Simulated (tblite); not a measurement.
Geometry relaxation of C3H13BO2Si3 (part 1 of 2)

- system: C3H13BO2Si3
- method: GFN2-xTB geometry optimisation, gas phase (tblite 0.8.0)

It belongs to a series of runs on one base structure; here: H on Si replaced by iPr.

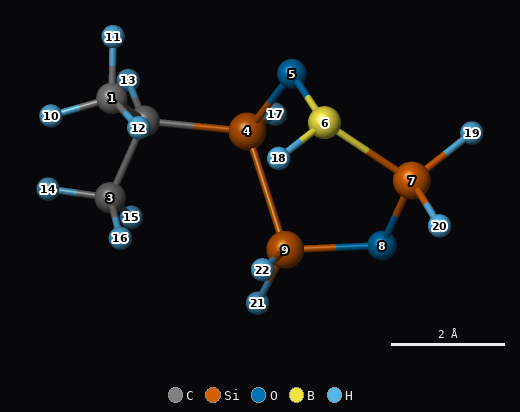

**Figure 1.** The structure as given in the input (ball-and-stick view, seen at an oblique angle; atoms are numbered from 1 in the order of the input).

### The input
```
{"job": {"kind": "relax", "xc": "GFN2-xTB", "basis": "xTB"}, "charge": 0, "multiplicity": 1}
C     -2.018500     1.166900     0.787400
C     -1.778900     0.290700    -0.408200
C     -2.149700    -1.126300     0.026500
Si    -0.023300     0.266400    -0.985100
O      0.824500     1.721900    -0.680100
B      1.845500     1.401200     0.316600
Si     3.348100     0.340200    -0.357700
O      2.762300    -1.231900    -0.744300
Si     1.185600    -1.403800    -0.054000
H     -2.963500     0.804500     1.293000
H     -2.195000     2.217500     0.483500
H     -1.215400     1.079900     1.542100
H     -2.426300     0.605100    -1.240500
H     -3.247900    -1.116200     0.261100
H     -2.008400    -1.819600    -0.824300
H     -1.588700    -1.423100     0.939500
H     -0.017800     0.021800    -2.431000
H      1.393700     1.010000     1.354000
H      4.020700     0.982200    -1.473900
H      4.313900     0.124700     0.758100
H      0.646500    -2.705700    -0.366100
H      1.282100    -1.187100     1.401800
```

The first line tells a small driver script what to run in tblite; the rest is the geometry in Å.

Launched with:
```bash
OMP_NUM_THREADS=1 python <driver script> task.json out
```

### What the program printed
```
step      E/eV     max force
  0    -753.88342    2.678
  1    -754.30536    1.832
  2    -754.55117    1.418
  3    -754.66679    1.057
  4    -754.93707    0.981
  5    -754.99914    1.109
  6    -755.15306    1.180
  7    -755.23271    1.061
  8    -755.32876    0.739
  9    -755.39398    0.523
 10    -755.45397    0.522
 11    -755.50556    0.603
 12    -755.55549    0.591
 13    -755.59364    0.508
 14    -755.63834    0.455
 15    -755.69492    0.750
 16    -755.75687    0.846
 17    -755.80216    0.572
 18    -755.83643    0.389
 19    -755.86082    0.440
 20    -755.88365    0.634
 21    -755.90833    0.476
 22    -755.93862    0.411
 23    -755.95931    0.373
 24    -755.98439    0.386
 25    -756.00196    0.236
 26    -756.01510    0.255
 27    -756.02505    0.247
 28    -756.03606    0.292
 29    -756.05117    0.308
 30    -756.06528    0.414
 31    -756.07601    0.474
 32    -756.09169    0.284
 33    -756.10679    0.271
 34    -756.11686    0.298
 35    -756.12853    0.309
 36    -756.13560    0.180
 37    -756.13998    0.157
 38    -756.14366    0.180
 39    -756.14879    0.213
 40    -756.15513    0.231
 41    -756.16072    0.144
 42    -756.16458    0.142
 43    -756.16746    0.145
 44    -756.17058    0.175
 45    -756.17476    0.130
 46    -756.17834    0.111
 47    -756.18188    0.133
 48    -756.18500    0.146
 49    -756.18742    0.110
 50    -756.18915    0.096
 51    -756.19074    0.097
 52    -756.19257    0.131
 53    -756.19451    0.106
 54    -756.19625    0.091
 55    -756.19791    0.093
 56    -756.19985    0.152
 57    -756.20216    0.179
 58    -756.20428    0.122
 59    -756.20572    0.070
 60    -756.20680    0.076
 61    -756.20795    0.117
 62    -756.20921    0.125
 63    -756.21035    0.072
 64    -756.21120    0.065
 65    -756.21187    0.060
 66    -756.21250    0.069
 67    -756.21311    0.053
 68    -756.21368    0.059
 69    -756.21433    0.054
 70    -756.21515    0.074
 71    -756.21616    0.080
 72    -756.21716    0.064
 73    -756.21801    0.065
 74    -756.21874    0.057
 75    -756.21950    0.082
 76    -756.22042    0.083
 77    -756.22142    0.074
 78    -756.22241    0.077
 79    -756.22324    0.061
 80    -756.22394    0.062
 81    -756.22464    0.062
 82    -756.22556    0.072
 83    -756.22647    0.071
 84    -756.22745    0.063
 85    -756.22875    0.073
 86    -756.23073    0.131
 87    -756.23388    0.176
 88    -756.23791    0.158
 89    -756.24148    0.138
 90    -756.24454    0.129
 91    -756.24591    0.173
 92    -756.24967    0.132
 93    -756.25221    0.117
 94    -756.25525    0.111
 95    -756.25690    0.107
 96    -756.25948    0.093
 97    -756.26231    0.103
 98    -756.26533    0.096
 99    -756.26719    0.120
100    -756.26914    0.103
101    -756.27109    0.095
102    -756.27449    0.103
103    -756.27756    0.088
104    -756.27959    0.081
105    -756.28091    0.086
106    -756.28207    0.073
107    -756.28317    0.134
108    -756.28507    0.103
109    -756.28709    0.090
110    -756.29057    0.089
111    -756.29187    0.094
112    -756.29368    0.094
113    -756.29678    0.075
114    -756.29758    0.059
115    -756.29866    0.066
116    -756.29942    0.062
117    -756.30029    0.077
118    -756.30159    0.097
119    -756.30305    0.085
120    -756.30452    0.091
121    -756.30572    0.075
122    -756.30677    0.078
123    -756.30788    0.074
124    -756.30931    0.077
125    -756.31050    0.075
126    -756.31135    0.081
127    -756.31204    0.053
128    -756.31269    0.057
129    -756.31319    0.050
130    -756.31381    0.055
131    -756.31464    0.078
132    -756.31521    0.059
133    -756.31566    0.044
134    -756.31595    0.044
135    -756.31626    0.039
136    -756.31662    0.050
137    -756.31696    0.048
138    -756.31730    0.041
139    -756.31764    0.033
140    -756.31796    0.033
141    -756.31821    0.034
142    -756.31840    0.031
143    -756.31857    0.030
144    -756.31880    0.033
145    -756.31907    0.042
146    -756.31935    0.046
147    -756.31957    0.037
148    -756.31977    0.034
149    -756.31997    0.036
150    -756.32022    0.040
151    -756.32052    0.038
152    -756.32088    0.050
153    -756.32127    0.052
154    -756.32162    0.042
155    -756.32188    0.033
156    -756.32207    0.026
157    -756.32224    0.025
158    -756.32241    0.027
159    -756.32253    0.027
160    -756.32260    0.018
161    -756.32264    0.013
162    -756.32269    0.016
163    -756.32274    0.018
164    -756.32280    0.020
165    -756.32286    0.020
166    -756.32292    0.019
167    -756.32300    0.023
168    -756.32307    0.019
169    -756.32312    0.015
170    -756.32316    0.014
171    -756.32320    0.015
172    -756.32324    0.016
173    -756.32329    0.016
174    -756.32335    0.019
175    -756.32341    0.024
176    -756.32351    0.031
177    -756.32366    0.035
178    -756.32387    0.035
179    -756.32409    0.032
180    -756.32427    0.038
181    -756.32441    0.031
182    -756.32453    0.027
183    -756.32464    0.026
184    -756.32472    0.023
185    -756.32479    0.021
186    -756.32485    0.016
187    -756.32489    0.012
188    -756.32493    0.012
189    -756.32497    0.014
190    -756.32502    0.015
191    -756.32507    0.016
192    -756.32510    0.013
193    -756.32513    0.011
194    -756.32515    0.011
195    -756.32518    0.013
196    -756.32521    0.013
197    -756.32524    0.015
198    -756.32528    0.018
199    -756.32534    0.019
200    -756.32542    0.027
201    -756.32553    0.031
202    -756.32564    0.025
203    -756.32573    0.020
204    -756.32581    0.027
205    -756.32590    0.024
206    -756.32600    0.030
207    -756.32611    0.027
208    -756.32623    0.030
209    -756.32633    0.035
210    -756.32641    0.026
211    -756.32648    0.021
212    -756.32654    0.021
213    -756.32661    0.021
214    -756.32667    0.017
215    -756.32673    0.017
216    -756.32677    0.020
217    -756.32682    0.013
218    -756.32686    0.017
219    -756.32691    0.017
220    -756.32696    0.018
221    -756.32701    0.018
222    -756.32707    0.017
223    -756.32713    0.021
224    -756.32721    0.023
225    -756.32730    0.023
226    -756.32739    0.025
227    -756.32749    0.027
228    -756.32761    0.032
229    -756.32774    0.031
230    -756.32786    0.024
231    -756.32795    0.020
232    -756.32801    0.023
233    -756.32808    0.018
234    -756.32815    0.014
235    -756.32819    0.013
236    -756.32824    0.013
237    -756.32828    0.012
238    -756.32831    0.015
239    -756.32834    0.015
240    -756.32837    0.011
241    -756.32838    0.011
242    -756.32840    0.006
```

### Trajectory as extended XYZ (Å, eV, eV/Å), 10 of the 243 frames kept, from step=0 to step=242
```
22
Properties=species:S:1:pos:R:3:forces:R:3 step=0 energy=-753.88342
C    -2.0185    1.1669    0.7874   -1.1810   0.5800   1.0220
C    -1.7789    0.2907   -0.4082   -0.7320  -0.2820   0.1750
C    -2.1497   -1.1263    0.0265   -1.0660  -0.2270  -0.3220
Si   -0.0233    0.2664   -0.9851    1.5680   1.3690  -0.6010
O     0.8245    1.7219   -0.6801    0.6480  -1.8110   1.3230
B     1.8455    1.4012    0.3166   -2.0980  -0.7070  -1.5060
Si    3.3481    0.3402   -0.3577    0.8140  -0.4240   0.2910
O     2.7623   -1.2319   -0.7443   -1.3830   1.7000   1.4020
Si    1.1856   -1.4038   -0.0540    1.2000  -0.1790  -0.4310
H    -2.9635    0.8045    1.2930    0.8160   0.5900  -0.3520
H    -2.1950    2.2175    0.4835    0.3890  -0.5310   0.3940
H    -1.2154    1.0799    1.5421   -0.3650   0.2620  -0.4910
H    -2.4263    0.6051   -1.2405   -0.0150  -0.1670   0.3130
H    -3.2479   -1.1162    0.2611    0.8970  -0.2810  -0.0460
H    -2.0084   -1.8196   -0.8243    0.0890   0.1140   0.7440
H    -1.5887   -1.4231    0.9395   -0.3930   0.0260  -0.8590
H    -0.0178    0.0218   -2.4310    0.0680   0.4020  -0.2470
H     1.3937    1.0100    1.3540    0.2500   1.1260   0.0610
H     4.0207    0.9822   -1.4739    0.1320  -0.4110  -0.3880
H     4.3139    0.1247    0.7581   -0.1090  -0.2010  -0.3720
H     0.6465   -2.7057   -0.3661    0.3310  -0.4580  -0.0390
H     1.2821   -1.1871    1.4018    0.1400  -0.4900  -0.0710
22
Properties=species:S:1:pos:R:3:forces:R:3 step=27 energy=-756.02505
C    -2.0506    1.1759    0.7812    0.0180  -0.1200  -0.0690
C    -1.9043    0.1786   -0.3738    0.1250   0.0150  -0.0880
C    -2.3927   -1.2198    0.0173    0.0530   0.1170   0.0370
Si   -0.0786    0.1223   -1.0090   -0.0360  -0.1690   0.1300
O     0.7298    1.3193   -0.2004   -0.0580   0.0160  -0.1910
B     1.9262    1.5804    0.3078    0.0820   0.0900   0.0130
Si    3.4572    0.4439   -0.2100    0.0790   0.1230  -0.0840
O     2.7340   -1.0374   -0.2279   -0.1300  -0.2100  -0.0160
Si    1.2208   -1.6258   -0.1922   -0.1950   0.0500   0.0150
H    -3.0193    1.0924    1.2738   -0.0220  -0.0260  -0.0910
H    -1.9342    2.1962    0.4159    0.0000  -0.1020   0.0350
H    -1.2761    0.9950    1.5238   -0.0590   0.0160   0.0690
H    -2.5293    0.5158   -1.2080   -0.0580   0.0160   0.0910
H    -3.4445   -1.1941    0.3032    0.0300  -0.0070  -0.0250
H    -2.2736   -1.9282   -0.8048   -0.0360   0.1500   0.0380
H    -1.8196   -1.5966    0.8603   -0.0130  -0.0270   0.0620
H    -0.1405    0.5472   -2.4266    0.2010   0.0270   0.1010
H     1.9576    2.3771    1.1822   -0.0630   0.1340  -0.0320
H     4.0206    0.5389   -1.5706   -0.0040   0.0230   0.0590
H     4.5687    0.2123    0.7187    0.0040   0.0220   0.0210
H     1.3855   -2.9403   -0.8026   -0.0530   0.0270  -0.0380
H     0.8526   -1.7337    1.2400    0.1330  -0.1650  -0.0360
22
Properties=species:S:1:pos:R:3:forces:R:3 step=54 energy=-756.19625
C    -2.1018    1.1621    0.8345   -0.0170   0.0150   0.0310
C    -1.8885    0.1939   -0.3250   -0.0110  -0.0090   0.0620
C    -2.4131   -1.1935    0.0396   -0.0160   0.0030   0.0060
Si   -0.0464    0.0777   -0.8556   -0.0560   0.0280   0.0200
O     0.7215    1.3787   -0.1839    0.0320  -0.0500  -0.0670
B     1.9551    1.7324    0.1654   -0.0320  -0.0090  -0.0510
Si    3.4223    0.4403   -0.1410    0.0180   0.0310  -0.0120
O     2.6974   -1.0424   -0.0916    0.0480  -0.0300  -0.0320
Si    1.2271   -1.7301   -0.1836   -0.0330   0.0580  -0.0460
H    -3.1510    1.1872    1.1275   -0.0180   0.0020  -0.0020
H    -1.8024    2.1679    0.5510    0.0200  -0.0020   0.0150
H    -1.5158    0.8628    1.7015    0.0020  -0.0060   0.0060
H    -2.4817    0.5576   -1.1717    0.0790  -0.0370   0.0250
H    -3.4658   -1.1558    0.3190   -0.0060   0.0310  -0.0450
H    -2.3057   -1.8714   -0.8054   -0.0100  -0.0200   0.0450
H    -1.8620   -1.6034    0.8850    0.0020  -0.0170  -0.0420
H     0.0331    0.4083   -2.2957    0.0020   0.0080  -0.0170
H     2.0574    2.8048    0.6548    0.0000   0.0060   0.0140
H     4.0372    0.4918   -1.4842    0.0100  -0.0370   0.0730
H     4.4886    0.2457    0.8482    0.0040   0.0380  -0.0020
H     1.3659   -2.8195   -1.1565    0.0180   0.0160   0.0320
H     1.0183   -2.2756    1.1662   -0.0370  -0.0180  -0.0140
22
Properties=species:S:1:pos:R:3:forces:R:3 step=81 energy=-756.22464
C    -2.0791    1.1192    0.9219    0.0120   0.0020  -0.0080
C    -1.8856    0.1934   -0.2776    0.0040   0.0090   0.0190
C    -2.4658   -1.1804    0.0486    0.0090   0.0080   0.0060
Si   -0.0664    0.0543   -0.8852   -0.0330   0.0410  -0.0320
O     0.7391    1.3896   -0.3433   -0.0170  -0.0140  -0.0120
B     1.9668    1.7702   -0.0116   -0.0070   0.0000  -0.0080
Si    3.4422    0.4555   -0.0880   -0.0020  -0.0010  -0.0170
O     2.7093   -1.0237   -0.0270   -0.0210   0.0220  -0.0080
Si    1.2552   -1.7212   -0.2376    0.0200  -0.0230  -0.0180
H    -3.1419    1.2387    1.1376    0.0400   0.0270   0.0040
H    -1.6524    2.1004    0.7264   -0.0140  -0.0200   0.0150
H    -1.6027    0.7044    1.8097    0.0280   0.0240  -0.0360
H    -2.4669    0.6011   -1.1118    0.0090   0.0180   0.0360
H    -3.5256   -1.0942    0.2860   -0.0130  -0.0340  -0.0250
H    -2.3528   -1.8665   -0.7883   -0.0070   0.0190   0.0020
H    -1.9647   -1.6088    0.9145    0.0180  -0.0420  -0.0230
H    -0.0743    0.3466   -2.3392   -0.0050  -0.0380   0.0170
H     2.0712    2.8901    0.3557   -0.0020   0.0340   0.0020
H     4.2464    0.3866   -1.3226   -0.0190   0.0090   0.0320
H     4.3678    0.3603    1.0459    0.0260   0.0020   0.0380
H     1.4926   -2.7342   -1.2703   -0.0230  -0.0330   0.0070
H     0.9770   -2.3621    1.0547   -0.0030  -0.0080   0.0100
```

Timing: the GFN2-xTB geometry optimisation behind this (22 atoms in its input) took 4.8 s (wall time) on one thread of Arm Neoverse N1, with a peak memory of 0.18 GiB. The host was shared with other jobs, which can slow a run.
